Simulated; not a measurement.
**C2HF3O2: harmonic frequencies at the relaxed geometry**

The task is harmonic frequencies at the relaxed geometry, for C2HF3O2.

Program: an electronic-structure code through its Python package. Level of theory: CAM-B3LYP/cc-pVDZ. These are calculated values, not measurements.

### Step 1. The system

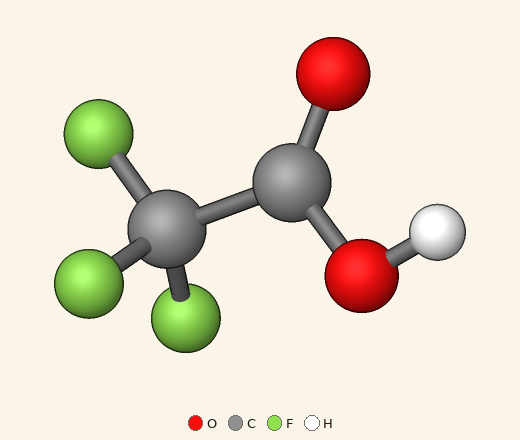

The structure that the script starts from, seen from a chosen angle (oxygen red, carbon grey, fluorine green, hydrogen white).

No structure file is read: the coordinates are typed or built in the script.

### Step 2. Script

freq_c2hf3o2.py reads:

```python
import dft
import numpy as np
from rdkit import Chem
from rdkit.Chem import AllChem

BASIS_SET = "cc-pVDZ"
XC = "cam_b3lyp"


def main() -> None:
    rd = Chem.AddHs(Chem.MolFromSmiles("OC(=O)C(F)(F)F"))
    AllChem.EmbedMolecule(rd, randomSeed=759)
    AllChem.UFFOptimizeMolecule(rd)
    c2hf3o2 = dft.Crystal.molecule()
    for atom, xyz in zip(rd.GetAtoms(), rd.GetConformer().GetPositions()):
        c2hf3o2 = c2hf3o2.atom(atom.GetSymbol(), xyz.round(5).tolist())

    calculation = c2hf3o2.calculation().basis(gaussian=BASIS_SET).functional(XC)
    symbols = [site.symbol for site in c2hf3o2.cartesian_sites]
    start = np.array([site.position_ang for site in c2hf3o2.cartesian_sites], dtype=float)
    def progress(event):
        if event["event"] == "relax_step":
            row = event["data"]
            print(f"step {row['step']:3d}  E = {row['lagrangian_ev']:.6f} eV  largest force component {row['allowed_force_max_ev_ang']:.4f} eV/A")


    rep = calculation.relax(force_tolerance=0.003, max_steps=100).session().plan().execute(on_event=progress).report
    end = np.array(rep["positions_ang"])

    print("final positions (A) and the move of each atom")
    for symbol, xyz, old in zip(symbols, end, start):
        print(f"{symbol:2s} {xyz[0]:10.5f} {xyz[1]:10.5f} {xyz[2]:10.5f}   {np.linalg.norm(xyz - old):7.4f}")

    minimum = dft.Crystal.molecule()
    for symbol, place in zip(symbols, end):
        minimum = minimum.atom(symbol, place.tolist())
    vibrating = (
        minimum.calculation()
        .basis(gaussian=BASIS_SET)
        .functional(XC)
        .phonons(temperatures=(298.15, 498.15, 100))
    )
    vib = vibrating.run(threads=1).report["vibrations"]
    sums = vib["harmonic_sums"]
    modes = [m["omega_inv_cm"] for m in sums["modes_at_gamma"] if m["rigid_motion"] == "no"]
    print("frequencies (1/cm):", " ".join(f"{w:.0f}" for w in modes))
    print("imaginary modes:", sum(w < 0 for w in modes), " zero-point energy:", round(sums["zero_point_energy_ev"], 4), "eV")
    print("T (K)   F_vib (eV)   S_vib (meV/K)   C_vib (meV/K)")
    for row in zip(sums["temperatures_k"], sums["vibrational_free_energy_ev"], vib["entropy_ev_per_k"], vib["heat_capacity_ev_per_k"]):
        print(f"{row[0]:6.1f} {row[1]:11.4f} {1000 * row[2]:13.4f} {1000 * row[3]:15.4f}")

    heavier = vibrating.phonons(masses={"H": 2.014102}).run(threads=1).report["vibrations"]["harmonic_sums"]
    print("deuterated (1/cm):", " ".join(f"{m['omega_inv_cm']:.0f}" for m in heavier["modes_at_gamma"] if m["rigid_motion"] == "no"))
    print("zero-point energy falls by", round(sums["zero_point_energy_ev"] - heavier["zero_point_energy_ev"], 4), "eV")


if __name__ == "__main__":
    main()
```

### Step 3. The run

On the command line:

```bash
> python freq_c2hf3o2.py
```

The program printed:

```text
step   1  E = -14330.834029 eV  largest force component 5.9041 eV/A
step   2  E = -14331.536906 eV  largest force component 2.1765 eV/A
step   3  E = -14331.623602 eV  largest force component 0.2736 eV/A
step   4  E = -14331.626434 eV  largest force component 0.2045 eV/A
step   5  E = -14331.627180 eV  largest force component 0.1919 eV/A
step   6  E = -14331.629218 eV  largest force component 0.1534 eV/A
step   7  E = -14331.632860 eV  largest force component 0.1274 eV/A
step   8  E = -14331.634454 eV  largest force component 0.1035 eV/A
step   9  E = -14331.638331 eV  largest force component 0.0121 eV/A
step  10  E = -14331.623403 eV  largest force component 1.0704 eV/A
step  11  E = -14331.639204 eV  largest force component 0.1412 eV/A
step  12  E = -14331.640370 eV  largest force component 0.1309 eV/A
step  13  E = -14331.640731 eV  largest force component 0.0904 eV/A
step  14  E = -14331.641320 eV  largest force component 0.0088 eV/A
step  15  E = -14331.641557 eV  largest force component 0.0499 eV/A
step  16  E = -14331.641537 eV  largest force component 0.0583 eV/A
step  17  E = -14331.641621 eV  largest force component 0.0111 eV/A
step  18  E = -14331.641637 eV  largest force component 0.0018 eV/A
final positions (A) and the move of each atom
O     1.35184    0.61040    0.32407    0.3492
C     0.53312   -0.25859   -0.26688    0.1136
O     0.85513   -1.14368   -1.00380    0.5295
C    -0.92116    0.03179    0.13301    0.0369
F    -1.74086   -0.82939   -0.45487    0.3407
F    -1.26608    1.27134   -0.23123    0.2999
F    -1.06894   -0.06959    1.45816    0.3722
H     2.25694    0.38770    0.04153    0.3226
frequencies (1/cm): 30 234 240 393 428 509 593 612 673 803 812 1183 1239 1246 1305 1466 1923 3746
imaginary modes: 0  zero-point energy: 1.0807 eV
T (K)   F_vib (eV)   S_vib (meV/K)   C_vib (meV/K)
 298.1      0.9939        0.5982          0.6378
 398.1      0.9235        0.8079          0.8141
 498.1      0.8327        1.0058          0.9508
deuterated (1/cm): 29 230 233 388 427 440 534 585 622 790 797 1031 1202 1239 1293 1444 1918 2725
zero-point energy falls by 0.0933 eV
```

Wall time 8.8 min (1 thread of Arm Neoverse V1, shared host); peak memory 0.38 GiB.

### Step 4. The runs side by side

From the records of these 3 runs:

```tsv
run	kind of run	energy from run 2 (eV)	SCF cycles in all	CPU time (s)
1	relaxation	0.0000	156	120
2	phonons	0.0000	306	200
3	phonons	0.0000	306	200
```

### Step 5. Path of the relaxation of run 1

The steps of the relaxation:

| step | energy from step 1 (eV) | largest force component (eV/Å) |
| --- | --- | --- |
| 1 | 0.0000 | 5.9041 |
| 2 | -0.7029 | 2.1765 |
| 3 | -0.7896 | 0.2736 |
| 4 | -0.7924 | 0.2045 |
| 5 | -0.7932 | 0.1919 |
| 6 | -0.7952 | 0.1534 |
| 7 | -0.7988 | 0.1274 |
| 8 | -0.8004 | 0.1035 |
| 9 | -0.8043 | 0.0121 |
| 10 | -0.7894 | 1.0704 |
| 11 | -0.8052 | 0.1412 |
| 12 | -0.8063 | 0.1309 |
| 13 | -0.8067 | 0.0904 |
| 14 | -0.8073 | 0.0088 |
| 15 | -0.8075 | 0.0499 |
| 16 | -0.8075 | 0.0583 |
| 17 | -0.8076 | 0.0111 |
| 18 | -0.8076 | 0.0018 |

Step 1 is the start. Steps 10, 16 were tried and not accepted.

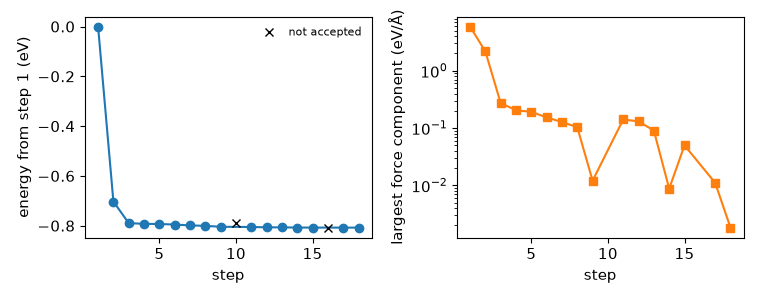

Energy and largest force along the relaxation.

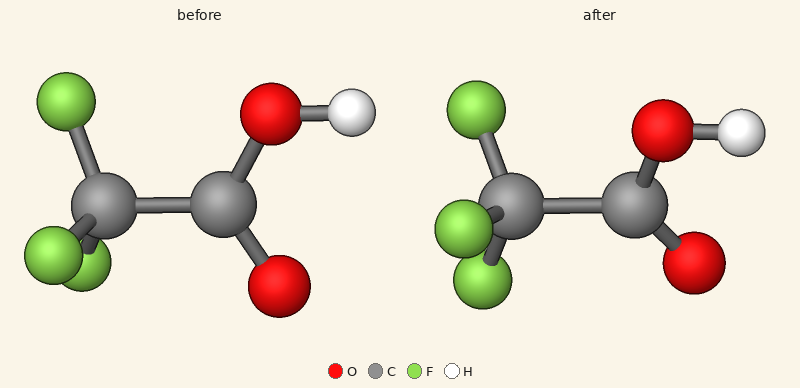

Before and after, at one scale.

Before: Bond lengths: O1–C2 1.392 Å, C2–O3 1.260 Å, C2–C4 1.494 Å, C4–F5 1.383 Å, C4–F6 1.383 Å, C4–F7 1.382 Å, O1–H8 1.013 Å. Angles: O1–C2–O3 119.9°, O1–C2–C4 120.0°, O3–C2–C4 120.0°, C2–O1–H8 120.9°, C2–C4–F5 110.0°, C2–C4–F6 110.0°, C2–C4–F7 109.4°, F5–C4–F6 109.0°, F5–C4–F7 109.3°, F6–C4–F7 109.2°.

After: Bond lengths: O1–C2 1.332 Å, C2–O3 1.196 Å, C2–C4 1.536 Å, C4–F5 1.326 Å, C4–F6 1.337 Å, C4–F7 1.337 Å, O1–H8 0.974 Å. Angles: O1–C2–O3 126.2°, O1–C2–C4 110.1°, O3–C2–C4 123.7°, C2–O1–H8 107.1°, C2–C4–F5 110.3°, C2–C4–F6 110.4°, C2–C4–F7 110.4°, F5–C4–F6 108.8°, F5–C4–F7 108.8°, F6–C4–F7 108.2°.

### Step 6. Harmonic frequencies

Frequencies (cm⁻¹; negative: imaginary): 30, 234, 240, 393, 428, 509, 593, 612, 673, 803, 812, 1183, 1239, 1246, 1305, 1466, 1923, 3746.

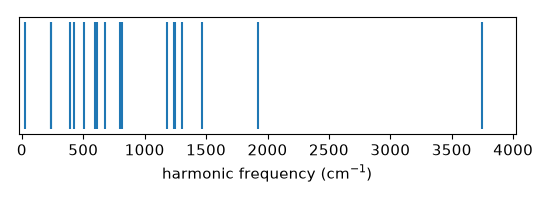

The harmonic frequencies as lines of equal height (no intensities).

### Step 7. Summary of results

| quantity | value |
| --- | --- |
| runs compared | 3 |
| highest frequency | 3746 cm⁻¹ |
| imaginary modes | 0 |
| zero-point energy | 1.081 eV |

What this shows: Run 1: After 15 moves the largest shift is 0.530 Å, of atom 3 (O). All frequencies are real, so the geometry is a minimum. The values are harmonic; measured fundamentals also hold anharmonic shifts, mostly downward for stretches. What to keep in mind:
- The frequencies are harmonic and unscaled, in a modest basis.
- The result belongs to the one conformer reached from this start, and soft torsions count as harmonic oscillators.
